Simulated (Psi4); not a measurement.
GaH3: single-point calculation

The run: single-point calculation of GaH3, SMILES [H][Ga]([H])[H]. Method and program: MP2-F12/aug-cc-pVDZ, RHF (Psi4 1.11).

The geometry comes from this level: GFN2-xTB.

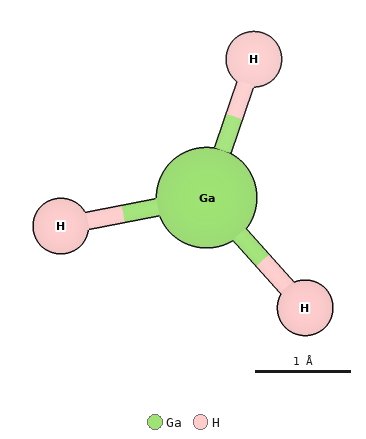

Fig. 1: The input geometry (ball-and-stick view, seen at a tilt). Sticks mark near contacts. Bond lengths as drawn: Ga–H 1.57 Å.

Outcome

| quantity | value |
| --- | --- |
| outcome | refused by the program |
| hardware | 1 thread of Intel Xeon (Sapphire Rapids), 16 GiB of memory available, shared host |

Diagnosis

Settings noted for this run: df_basis_scf set to cc-pvtz-jkfit; guess set to gwh. The program refused the input: “QcdbException BasisSetNotFound: BasisSet::construct: Unable to find a basis set for atom 1 for key F12 among:”

The input (gah3_ase.py)
```python
import numpy as np
from ase.calculators.psi4 import Psi4
from ase.io import read

mol = read('gah3.xyz')
calc = Psi4(atoms=mol, method='mp2-f12', basis='aug-cc-pVDZ', memory='1600MB', num_threads=1, charge=0, multiplicity=1, label='psi4-calc')
calc.psi4.set_options({'freeze_core': True, 'scf_type': 'df', 'df_basis_scf': 'cc-pvtz-jkfit', 'guess': 'gwh', 'maxiter': 80})
mol.calc = calc

print(f'energy: {mol.get_potential_energy():.6f} eV')
```

File gah3.xyz
```
4
GaH3
Ga    -0.000160     0.000060     0.001280
H      1.566090    -0.029140     0.013370
H     -0.757820     1.371010    -0.018620
H     -0.808110    -1.341930     0.003970
```

Run as:
```bash
python gah3_ase.py
```

What the program printed
```
=> Loading Basis Set <=

    Name: AUG-CC-PVDZ
    Role: ORBITAL
    Keyword: BASIS

         ---------------------------------------------------------
                                   SCF
                              RHF Reference
                        1 Threads,   1525 MiB Core
         ---------------------------------------------------------

  ==> Geometry <==

    Molecular point group: c1
    Full point group: C1

    Geometry (in Angstrom), charge = 0, multiplicity = 1:

       Center              X                  Y                   Z               Mass
    ------------   -----------------  -----------------  -----------------  -----------------
         GA          -0.000008964789     0.000003361796     0.000071718310    68.925573500000
         H            1.566241035211    -0.029196638204     0.012161718310     1.007825032230
         H           -0.757668964789     1.370953361796    -0.019828281690     1.007825032230
         H           -0.807958964789    -1.341986638204     0.002761718310     1.007825032230

  Running in c1 symmetry.

  Rotational constants: A =      4.54517  B =      4.54320  C =      2.27210 [cm^-1]
  Rotational constants: A = 136260.87108  B = 136201.63880  C =  68115.77959 [MHz]
  Nuclear repulsion =   32.001201395424033

  Charge       = 0
  Multiplicity = 1
  Electrons    = 34
  Nalpha       = 17
  Nbeta        = 17

  ==> Algorithm <==

  SCF Algorithm Type is DF.
  DIIS enabled.
  MOM disabled.
  Fractional occupation disabled.
  Guess Type is GWH.
  Energy threshold   = 1.00e-08
  Density threshold  = 1.00e-08
  Integral threshold = 1.00e-12

  ==> Primary Basis <==

  Basis Set: AUG-CC-PVDZ
    Blend: AUG-CC-PVDZ
    Number of shells: 29
    Number of basis functions: 63
    Number of Cartesian functions: 66
    Spherical Harmonics?: true
    Max angular momentum: 2

   => Loading Basis Set <=

    Name: (AUG-CC-PVDZ AUX)
    Role: RIFIT
    Keyword: DF_BASIS_F12

  ==> Integral Setup <==

  DFHelper Memory: AOs need 0.007 GiB; user supplied 1.118 GiB.
  SCF_SUBTYPE=INCORE selected. In-core MEM_DF algorithm will be used.
  Using in-core AOs.

  ==> MemDFJK: Density-Fitted J/K Matrices <==

    J tasked:                   Yes
    K tasked:                   Yes
    wK tasked:                   No
    Memory [MiB]:              1144
    Algorithm:                 Core
    Schwarz Cutoff:           1E-12
    Mask sparsity (%):       0.0000
    Fitting Condition:        1E-10

   => Auxiliary Basis Set <=

  Basis Set: (AUG-CC-PVDZ AUX)
    Blend: AUG-CC-PVDZ-RI
    Number of shells: 61
    Number of basis functions: 199
    Number of Cartesian functions: 240
    Spherical Harmonics?: true
    Max angular momentum: 4

  Minimum eigenvalue in the overlap matrix is 1.4285690061E-03.
  Reciprocal condition number of the overlap matrix is 2.2746180985E-04.
    Using symmetric orthogonalization.

  ==> Pre-Iterations <==

  SCF Guess: Generalized Wolfsberg-Helmholtz applied to core Hamiltonian.

   -------------------------------------------------------
    Irrep   Nso     Nmo     Nalpha   Nbeta   Ndocc  Nsocc
   -------------------------------------------------------
     A         63      63      17      17      17       0
   -------------------------------------------------------
    Total      63      63      17      17      17       0
   -------------------------------------------------------

  ==> Iterations <==

                           Total Energy        Delta E     RMS |[F,P]|

   @DF-RHF iter   1: -1924.24310070532488   -1.92424e+03   3.40128e-02 ADIIS/DIIS
   @DF-RHF iter   2: -1925.06651971195970   -8.23419e-01   4.27076e-03 ADIIS/DIIS
   @DF-RHF iter   3: -1925.12170049687802   -5.51808e-02   1.24454e-03 ADIIS/DIIS
   @DF-RHF iter   4: -1925.12699167520577   -5.29118e-03   3.16402e-04 ADIIS/DIIS
   @DF-RHF iter   5: -1925.12768829663173   -6.96621e-04   3.98097e-05 DIIS
   @DF-RHF iter   6: -1925.12770035119865   -1.20546e-05   4.21012e-06 DIIS
   @DF-RHF iter   7: -1925.12770047683807   -1.25639e-07   4.87388e-07 DIIS
   @DF-RHF iter   8: -1925.12770047781328   -9.75206e-10   6.43894e-08 DIIS
   @DF-RHF iter   9: -1925.12770047783192   -1.86446e-11   5.01711e-09 DIIS
  Energy and wave function converged.

  ==> Post-Iterations <==

    Orbital Energies [Eh]
    ---------------------

    Doubly Occupied:

       1A   -379.987241     2A    -48.363373     3A    -42.309816
       4A    -42.306675     5A    -42.306674     6A     -6.454593
       7A     -4.483745     8A     -4.476638     9A     -4.476637
      10A     -1.207451    11A     -1.201504    12A     -1.201503
      13A     -1.196845    14A     -1.196841    15A     -0.601707
      16A     -0.427226    17A     -0.427169

    Virtual:

      18A      0.014585    19A      0.034699    20A      0.034699
      21A      0.048865    22A      0.070621    23A      0.083835
      24A      0.110902    25A      0.110907    26A      0.142435
      27A      0.142453    28A      0.154433    29A      0.154435
      30A      0.175441    31A      0.260509    32A      0.314165
      33A      0.314174    34A      0.315325    35A      0.354403
      36A      0.354420    37A      0.375008    38A      0.422083
      39A      0.422087    40A      0.424242    41A      0.481608
      42A      0.481645    43A      0.521112    44A      0.607992
      45A      0.654489    46A      0.654557    47A      0.743987
      48A      0.744079    49A      0.826938    50A      0.905188
      51A      0.905194    52A      1.089079    53A      1.235865
      54A      1.236003    55A      1.837667    56A      1.890253
      57A      1.919823    58A      1.919846    59A      1.966897
      60A      1.967005    61A      2.018758    62A      2.210130
      63A      2.210188

    Final Occupation by Irrep:
              A
    DOCC [    17 ]
    NA   [    17 ]
    NB   [    17 ]

  @DF-RHF Final Energy: -1925.12770047783192

   => Energetics <=

    Nuclear Repulsion Energy =             32.0012013954240331
    One-Electron Energy =               -2749.0065280451481158
    Two-Electron Energy =                 791.8776261718918477
    Total Energy =                      -1925.1277004778321498

Computation Completed

Properties will be evaluated at   0.000000,   0.000000,   0.000000 [a0]

Properties computed using the SCF density matrix

 Multipole Moments:

 ------------------------------------------------------------------------------------
     Multipole            Electronic (a.u.)      Nuclear  (a.u.)        Total (a.u.)
 ------------------------------------------------------------------------------------

 L = 1.  Multiply by 2.5417464519 to convert [e a0] to [Debye]
 Dipole X            :         -0.0010689            0.0006334           -0.0004355
 Dipole Y            :          0.0003747           -0.0002375            0.0001372
 Dipole Z            :          0.0079038           -0.0050674            0.0028363
 Magnitude           :                                                    0.0028728

 ------------------------------------------------------------------------------------

	total time  =          1 seconds =       0.02 minutes

  //>>>>>>>>>>>>>>>>>>>>>>>>>>>>>>>>>>>//
  //               DFMP2               //
  //<<<<<<<<<<<<<<<<<<<<<<<<<<<<<<<<<<<//

   => Loading Basis Set <=

    Name: (AUG-CC-PVDZ AUX)
    Role: RIFIT
    Keyword: DF_BASIS_F12

	 --------------------------------------------------------
	                          DF-MP2
	      2nd-Order Density-Fitted Moller-Plesset Theory
	              RMP2 Wavefunction,   1 Threads

	 --------------------------------------------------------

   => Auxiliary Basis Set <=

  Basis Set: (AUG-CC-PVDZ AUX)
    Blend: AUG-CC-PVDZ-RI
    Number of shells: 61
    Number of basis functions: 199
    Number of Cartesian functions: 240
    Spherical Harmonics?: true
    Max angular momentum: 4

	 --------------------------------------------------------
	                 NBF =    63, NAUX =   199
	 --------------------------------------------------------
	   CLASS    FOCC     OCC    AOCC    AVIR     VIR    FVIR
	   PAIRS       9      17       8      46      46       0
	 --------------------------------------------------------

	-----------------------------------------------------------
	 ==================> DF-MP2 Energies <====================
	-----------------------------------------------------------
	 Reference Energy          =   -1925.1277004778319224 [Eh]
	 Singles Energy            =      -0.0000000000000000 [Eh]
	 Same-Spin Energy          =      -0.0151521197452962 [Eh]
	 Opposite-Spin Energy      =      -0.0899459170548720 [Eh]
	 Correlation Energy        =      -0.1050980368001681 [Eh]
	 Total Energy              =   -1925.2327985146321225 [Eh]
	-----------------------------------------------------------
	 ================> DF-SCS-MP2 Energies <==================
	-----------------------------------------------------------
	 SCS Same-Spin Scale       =       0.3333333333333333 [-]
	 SCS Opposite-Spin Scale   =       1.2000000000000000 [-]
	 SCS Same-Spin Energy      =      -0.0050507065817654 [Eh]
	 SCS Opposite-Spin Energy  =      -0.1079351004658464 [Eh]
	 SCS Correlation Energy    =      -0.1129858070476117 [Eh]
	 SCS Total Energy          =   -1925.2406862848795299 [Eh]
	-----------------------------------------------------------

	total time  =          0 seconds =       0.00 minutes

  //>>>>>>>>>>>>>>>>>>>>>>>>>>>>>>>>>>>//
  //              MP2-F12              //
  //<<<<<<<<<<<<<<<<<<<<<<<<<<<<<<<<<<<//
```

Standard output
```
QcdbException BasisSetNotFound: BasisSet::construct: Unable to find a basis set for atom 1 for key F12 among:
  Shell Entries: ['GA']
  Basis Sets: [('AUG-CC-PVDZ-OPTRI', 'AUG-CC-PVDZ-OPTRI', None)]
  File Path: ., ., ./share/psi4/basis
  Input Blocks:

Traceback (most recent call last):
  [frames left out]
psi4.driver.qcdb.exceptions.BasisSetNotFound: BasisSet::construct: Unable to find a basis set for atom 1 for key F12 among:
  Shell Entries: ['GA']
  Basis Sets: [('AUG-CC-PVDZ-OPTRI', 'AUG-CC-PVDZ-OPTRI', None)]
  File Path: ., ., ./share/psi4/basis
  Input Blocks:
```

Run time: the Psi4 run behind this (4 atoms in its input) lasted 1.9 s of wall time on one thread of Intel Xeon Platinum 8488C (Sapphire Rapids). The machine was shared, so the time is rough.
